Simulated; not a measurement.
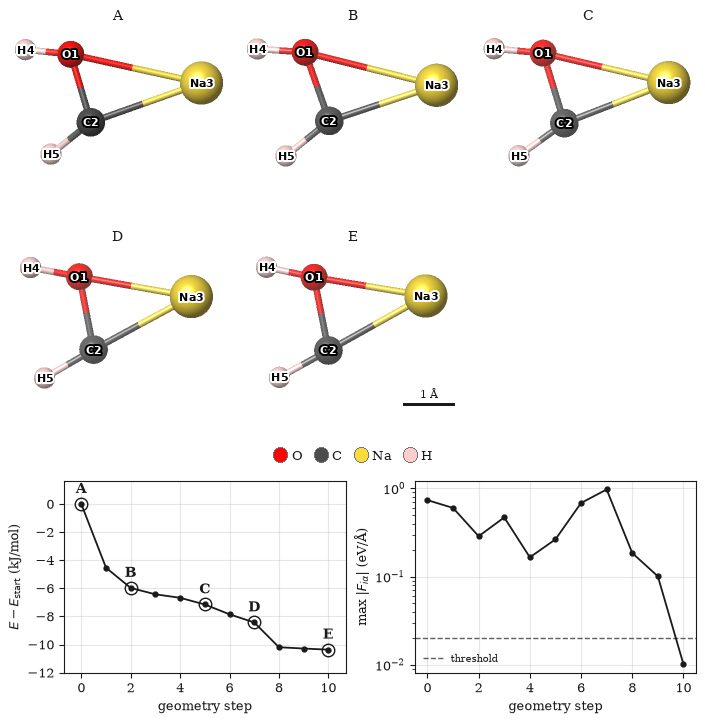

Frames of a relaxation of CH$_{2}$NaO (multiplicity 2), marked on the history of the run. The picture is a ball-and-stick view, seen face on.

The run prepares the start of a later molecular dynamics calculation, from a guessed geometry.

All numbers below come from UKS r2SCANh/def2-SVPD. Set-up: collinear spin; force threshold 0.02 eV/Å; at most 40 steps.

**What happens along the run?**

The energy falls by 10.4 kJ/mol in 10 geometry steps. The largest force component goes from 0.74 to 0.01 eV/Å. The largest move after the best rigid fit is that of Na3, 0.28 Å. By element the largest moves are Na 0.28 Å, C 0.27 Å, O 0.23 Å, H 0.20 Å. Some distances before and after: O1–Na3 2.636 → 2.241 Å, C2–Na3 2.315 → 2.209 Å, O1–C2 1.398 → 1.468 Å, C2–H5 1.111 → 1.106 Å. Among the angles between lasting bonds that change: Na3–C2–H5 146.3° → 179.4°, Na3–O1–H4 156.6° → 177.5°, O1–C2–Na3 86.7° → 71.9°. From step 0 to 2: C2 moves most (0.19 Å), energy −5.97 kJ/mol. From step 2 to 5: O1 moves most (0.12 Å), energy −1.18 kJ/mol. From step 5 to 7: Na3 moves most (0.20 Å), energy −1.28 kJ/mol. From step 7 to 10: O1 moves most (0.09 Å), energy −1.94 kJ/mol.

```tsv
step	E − E(0), kJ/mol	largest force component, eV/Å
0	0.00	0.7357
1	-4.53	0.6006
2	-5.97	0.2868
3	-6.42	0.4691
4	-6.67	0.1654
5	-7.15	0.2645
6	-7.85	0.6833
7	-8.42	0.9720
8	-10.19	0.1851
9	-10.28	0.1008
10	-10.36	0.0102
```

The r2SCANh/def2-SVPD relaxation behind this (5 atoms in its input) took 72 s of wall time on 2 threads of Arm Neoverse N1, with a peak memory of 0.21 GiB. Command: `dft run input.yaml --threads 2 --pin off --max-ram 3072MiB --backend cpu --events-out ev --progress --plain --runs-dir out`. The host was shared, so the time is rough. The program was a development build.
